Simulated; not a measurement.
# Run report: Sc₂W, single-point calculation

- system: Sc₂W (Fm-3m, 3 atoms in the cell)
- method: DFT, scan0x, plane waves, PAW

The structure was made by swapping elements on the sites of another compound; it need not be a known phase.

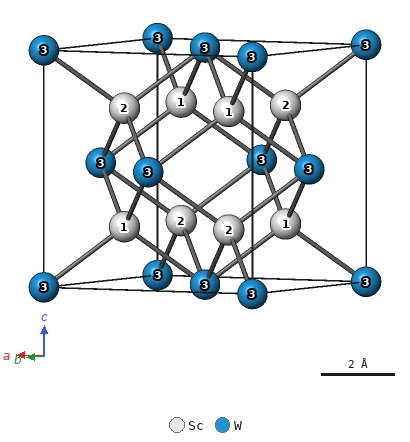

The input geometry (ball-and-stick view of the cell 4 times as large as that of the calculation, set on its symmetry axes, seen at an oblique angle; atoms are numbered from 1 in the order of the input). Near neighbours in the crystal (not all of them lie inside the picture): Sc has 4 W at 2.83 Å; W has 8 Sc at 2.83 Å.

### The input
```yaml
crystal:
  lattice:
    - [0.0, 3.2645670614, 3.2645670614]
    - [3.2645670614, 0.0, 3.2645670614]
    - [3.2645670614, 3.2645670614, 0.0]
  atoms:
    - { symbol: Sc, position: [0.25, 0.25, 0.25] }
    - { symbol: Sc, position: [0.75, 0.75, 0.75] }
    - { symbol: W, position: [0.0, 0.0, 0.0] }
basis:
  ecutwfc: 420
kpoints:
  mp_grid: { grid: [12, 12, 12] }
hamiltonian:
  xc: scan0x
scf:
  occupations: { method: gaussian, width: 0.1 }
  max_iter: 60
output:
  forces: true
  eigenvalues: true
  stress: true
```

Run on 1 thread of Arm Neoverse V2, 112 GiB of memory available, shared host.

Run as:
```bash
dft run input.yaml --threads 1 --pin off --max-ram 2560MiB --backend cpu --events-out ev --progress --plain --runs-dir out
```

### Output
```
Error: YAML parse error: error: line 15 column 7: hamiltonian.xc: unknown variant `scan0x`, expected one of `lda`, `lda-pw`, `pw92`, `pbe`, `pbesol`, `rpbe`, `revpbe`, `blyp`, `pbe0`, `revpbe0`, `b3lyp`, `b3lyp5`, `hse06`, `wpbeh`, `hiss`, `lc_wpbe`, `cam_b3lyp`, `hf`, `r2scan`, `r2scanh`, `r2scan0`, `r2scan50`
  --> <input>:15:7
   |
13 |   mp_grid: { grid: [12, 12, 12] }
14 | hamiltonian:
15 |   xc: scan0x
   |       ^ hamiltonian.xc: unknown variant `scan0x`, expected one of `lda`, `lda-pw`, `pw92`, `pbe`, `pbesol`, `rpbe`, `revpbe`, `blyp`, `pbe0`, `revpbe0`, `b3lyp`, `b3lyp5`, `hse06`, `wpbeh`, `hiss`, `lc_wpbe`, `cam_b3lyp`, `hf`, `r2scan`, `r2scanh`, `r2scan0`, `r2scan50`
16 | scf:
17 |   occupations: { method: gaussian, width: 0.1 }
   |
```

### What the run reported

```json
{"quantity": "outcome", "value": "refused by the program"}
{"quantity": "space group (tolerance 0.01 Å)", "value": "Fm-3m (225)"}
```

### What went wrong

A setting was made wrong on purpose: an unknown functional (`hamiltonian.xc`). The program refused the input: “YAML parse error: error: line 15 column 7: hamiltonian.xc: unknown variant `scan0x`, expected one of `lda`, `lda-pw`, `pw92`, `pbe`, `pbesol`, `rpbe`, `revpbe`, `blyp`, `pbe0`, `revpbe0`, `b3lyp`, `b3lyp5`, `hse06`, `wpbeh`, `hiss`, `lc_wpbe`, `cam_b3lyp`, `hf`, `r2scan`, `r2scanh`, `r2scan0`, `r2scan50` …”

Run time: the run behind this (3 atoms in its input) lasted 0.02 s of wall time on one thread of Arm Neoverse V2. The machine was shared, and the program was a development build.
